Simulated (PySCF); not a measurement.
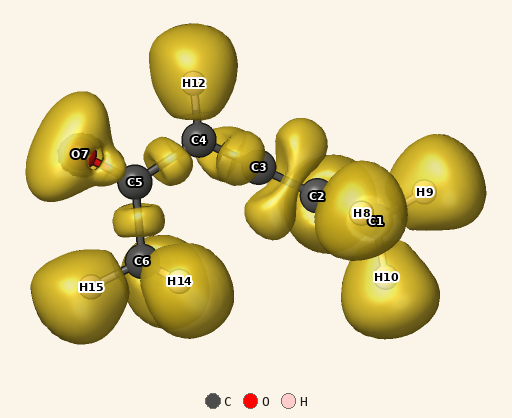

C6H8O (SMILES CC=C=CC(C)=O). Isosurface of the ELF at 0.75 (yellow), seen across its widest extent. Core shells and regions of very low density are left out.

Geometry: GFN2-xTB.

All numbers below come from PySCF 2.14.0, PBE0/pcSseg-1, SCF density, gas phase, non-relativistic.

```xyz
15

C     2.2270   -0.6142    1.0270
C     1.5774   -0.3235   -0.2927
C     0.6052    0.5136   -0.4648
C    -0.3945    1.3386   -0.6201
C    -1.8142    0.9466   -0.5166
C    -2.0703   -0.4974   -0.1601
O    -2.7044    1.7452   -0.6967
H     1.7591   -0.0430    1.8241
H     3.2853   -0.3596    0.9833
H     2.1448   -1.6766    1.2540
H     1.9797   -0.8585   -1.1445
H    -0.2223    2.3834   -0.8460
H    -1.5213   -1.1530   -0.8313
H    -1.7216   -0.6834    0.8539
H    -3.1344   -0.7102   -0.2187
```

Question: Where are the electrons localised?

Answer: The ELF exceeds this value in five regions between bonded C–C atoms (shared pairs), eight regions around hydrogen nuclei and one region on O in which the atom's valence shell and bonds are merged.

Values along some short contacts:
C–O (1.21 Å): the ELF peaks at about 0.85 between the atoms (a short, multiple covalent bond). C–C (1.29 Å): the ELF peaks at about 0.90 between the atoms; a multiple bond.

Run time: a run of the PBE0/pcSseg-1 NMR shielding calculation behind this (15 atoms in its input) took 20 s (wall time) on one thread of AMD EPYC 7R13, with a peak memory of 0.72 GiB. The host was shared with other jobs.
